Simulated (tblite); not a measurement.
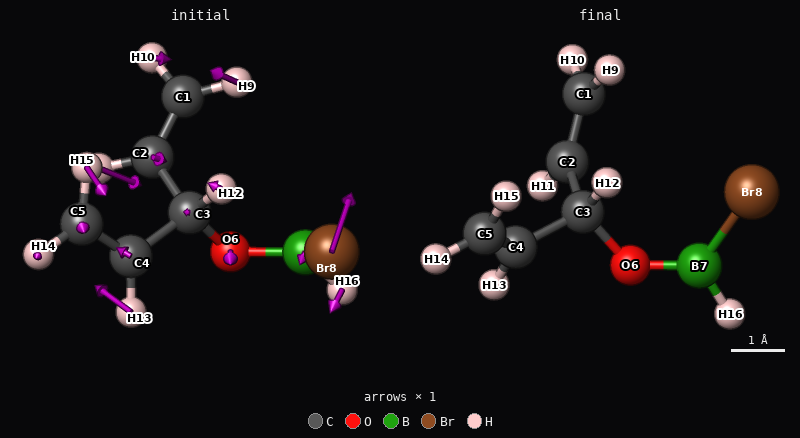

The structure of C$_{5}$H$_{8}$BBrO before (left) and after (right) a relaxation, at one scale. The purple arrows give the displacements, at their true length.

The picture is a ball-and-stick view, seen at a tilt.

Theory: tblite 0.8.0, GFN2-xTB geometry optimisation, gas phase. 

> Describe what moved and what it gained.

The atom that moves furthest after the best rigid fit is Br8 (1.56 Å). By element the largest moves are Br 1.56 Å, H 1.22 Å, O 0.51 Å, C 0.40 Å, B 0.30 Å. Near-neighbour distances that change, for instance: O6–B7 1.466 → 1.307 Å, B7–Br8 2.027 → 1.898 Å, C3–O6 1.383 → 1.431 Å, C1–H10 1.113 → 1.077 Å. Among the angles between lasting bonds that change: C3–O6–B7 112.0° → 127.7°, H14–C5–H15 122.9° → 116.5°, Br8–B7–H16 112.9° → 119.0°. Among other motions, groups turn about C3–C4 by about 55°, C2–C3 by about 35°, C3–O6 by about 25°. After 134 geometry steps the energy has fallen by 29.8 kcal/mol. Cost: 1 s on 1 thread of Arm Neoverse V1, on a shared host.
